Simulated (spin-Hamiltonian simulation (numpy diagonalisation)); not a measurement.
# Repolarisation of muonium (3930 MHz)

Computed from the exact levels of a muon and an electron spin that couple to one another. The muon's hyperfine coupling is 3930 MHz, the same in all directions. In the right-hand plot larger points have a larger amplitude, and those under 0.02 are left out.

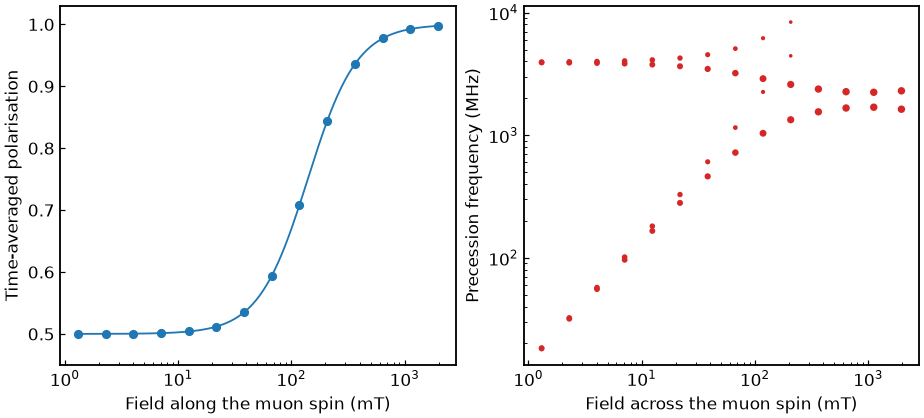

At low field half of the polarisation is lost to oscillations between muon and electron. A field along the spin restores it: P = 1/2 + x²/(2(1 + x²)) with x = B/B₀ (the line). B₀ is the hyperfine coupling over the summed gyromagnetic ratios, 140 mT here, and there P is 0.75. At 1965 mT across the spin two frequencies remain, 1629.0 and 2301.0 MHz; their sum is the hyperfine coupling.
